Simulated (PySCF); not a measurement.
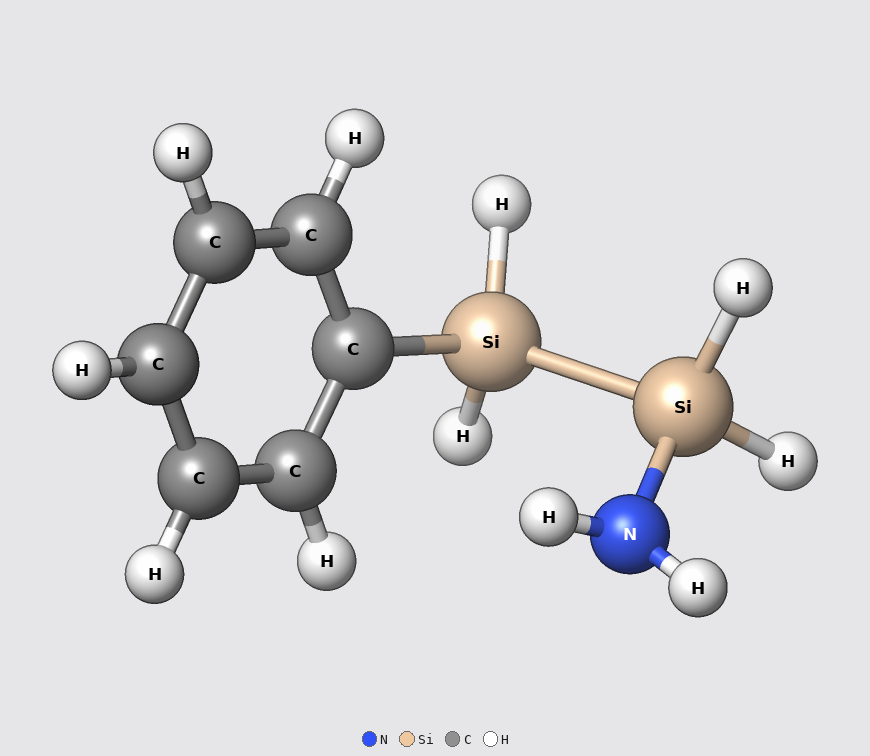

Computed geometry: PBE0-D3(BJ)/def2-SVP optimisation. No frequency run is at hand to confirm it as a minimum. Properties computed with B3LYP/def2-SVPD, gas phase (PySCF 2.14.0). Excitations: vertical, linear response.

Predict the main results.

The species is C₆H₁₁NSi₂ (`N[SiH2][SiH2]c1ccccc1`).
- dipole moment: 1.69 D
- HOMO energy (Kohn–Sham orbital): −6.82 eV
- LUMO energy (Kohn–Sham orbital): −0.97 eV
- HOMO–LUMO gap: 5.84 eV
- mean static polarisability: 136.0 bohr³
- lowest vertical singlet excitation: 5.13 eV
- its oscillator strength: 0.007
- brightest of the 10 lowest singlets: 5.23 eV
- its oscillator strength: 0.11

Run time: the TDDFT B3LYP/def2-SVPD run behind this (20 atoms in its input) needed 7.6 min (wall time) on one thread of Arm Neoverse V1, with a peak memory of 1.1 GiB. The host was shared, so the time is rough.
